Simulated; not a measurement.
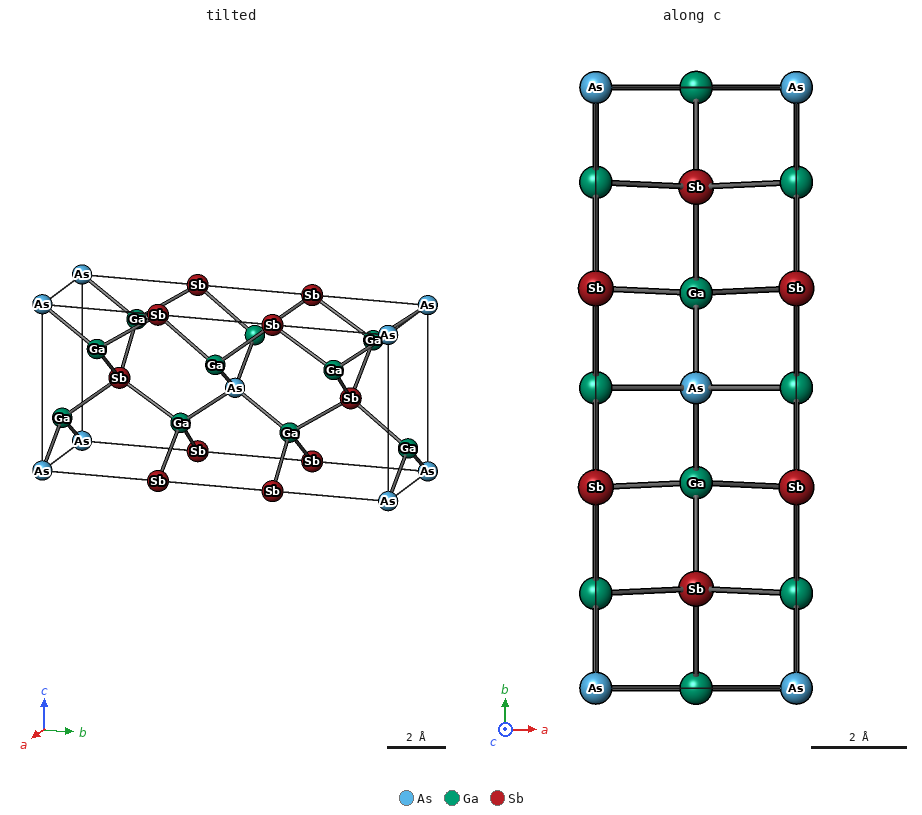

The figure gives a ball-and-stick picture of the atoms, viewed slightly off an axis and along the c axis. The edges of the conventional unit cell are marked.

Ga3Sb2As, space group Imm2 (No. 44), a = 4.23 Å, b = 12.68 Å, c = 5.97 Å, α = 90.00°, β = 90.00°, γ = 90.00°.

Results below were computed with an electronic-structure code, difference of finished runs, DFT, HSE06, plane waves, PAW; the settings were a 420 eV plane-wave basis.

> What is the electronic character?

A semiconductor at this level, with a gap of 0.71 eV.

Origin of the cell: a structure type filled with these elements by a generator (whether the compound takes this form wasn't checked). Earlier steps of the study may have refined or changed the cell and positions. It was the input of a calculation with the program.
